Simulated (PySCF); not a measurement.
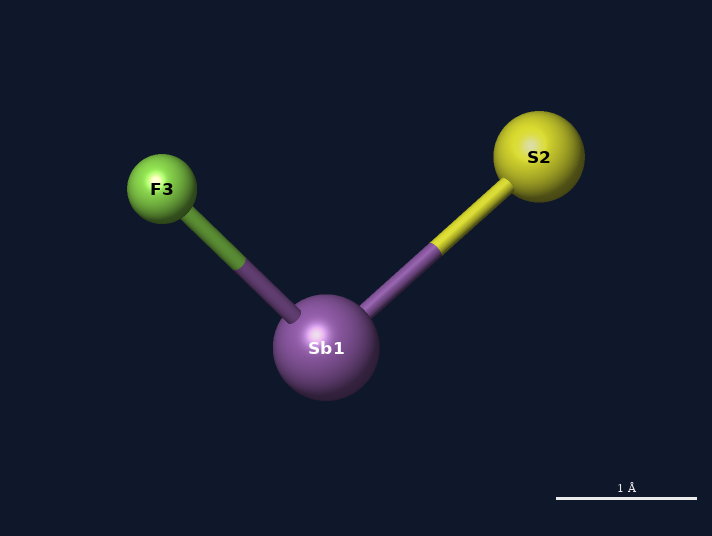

The view is orthographic, and the bar gives the scale. The computed structure is the end point of a PBE0/def2-TZVP with core potentials optimisation.

Give an XYZ file in the frame of the picture: x to the right, y up, z towards the viewer, origin at the mean of the atomic positions.

```xyz
3
SbSF
Sb  -0.12  -0.83  -0.08
S    1.41   0.53  -0.85
F   -1.29   0.30   0.93
```

The calculation behind this (3 atoms in its input) needed 18 s of wall time on 4 threads (processor not recorded).
